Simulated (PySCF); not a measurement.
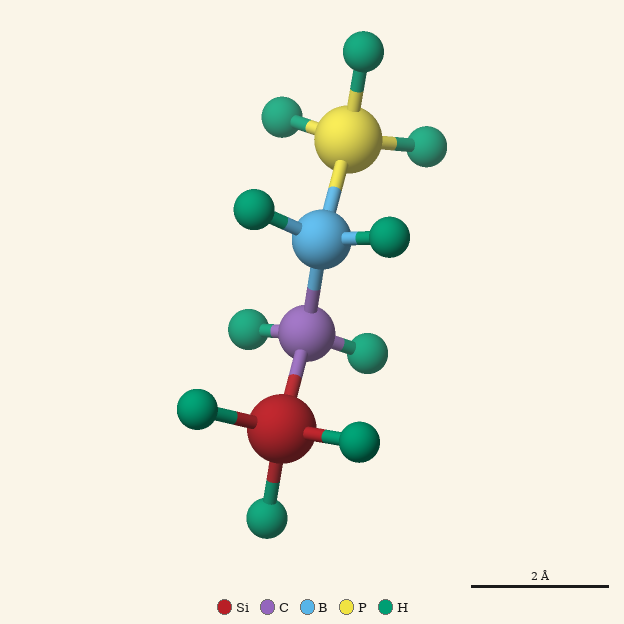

The picture shows a molecular structure as a ball-and-stick model. Every bond is drawn as one stick, whatever its order.

The computed structure is the end point of a PBE0-D3(BJ)/def2-SVP optimisation. No frequency run is at hand to confirm it as a minimum.

What does the picture show?

The molecule is CH10BPSi. SMILES: `[SiH3]C[BH2-][PH3+]`. It has no ring. Among its groups: Si–H bond, B–H bond. The point group is Cs. Coordination: 1 Si tetrahedral; 1 C tetrahedral; 1 B tetrahedral; 1 P tetrahedral.

Run time: the PBE0-D3(BJ)/def2-SVP geometry optimisation behind this (14 atoms in its input) took 34 s of wall time on one thread of Arm Neoverse V1, with a peak memory of 0.48 GiB. The host was shared with other jobs.
